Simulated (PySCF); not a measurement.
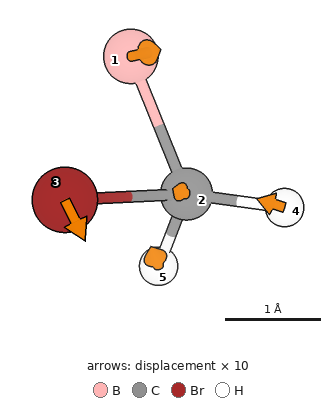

This is a relaxation of CH$_{2}$BBr. The starting structure is drawn; orange arrows show the displacements, magnified 10 times. The two geometries are superimposed by the best rigid fit.

Style: ball-and-stick. Shown from a free direction.

It is one of the separated reactants of a reaction.

All numbers below come from PySCF 2.14.0, RKS PBE0-D4/def2-TZVP, density fitting. 

Q: Describe the change and its energy.

A: After 4 geometry steps the energy has fallen by 2.36 kJ/mol. B1 moves most after the best rigid fit: 0.055 Å. By element the largest moves are B 0.055 Å, Br 0.050 Å, H 0.034 Å, C 0.023 Å. Some distances before and after: C2–Br3 2.008 → 1.973 Å, C2–H4 1.108 → 1.090 Å, B1–C2 1.566 → 1.555 Å. Among the angles between lasting bonds that change: B1–C2–Br3 80.8° → 85.1°.

Cost: the PBE0-D4/def2-TZVP run behind this (5 atoms in its input) needed 17 s on 2 threads of AMD EPYC 9R45. The host was shared, so the time is rough.
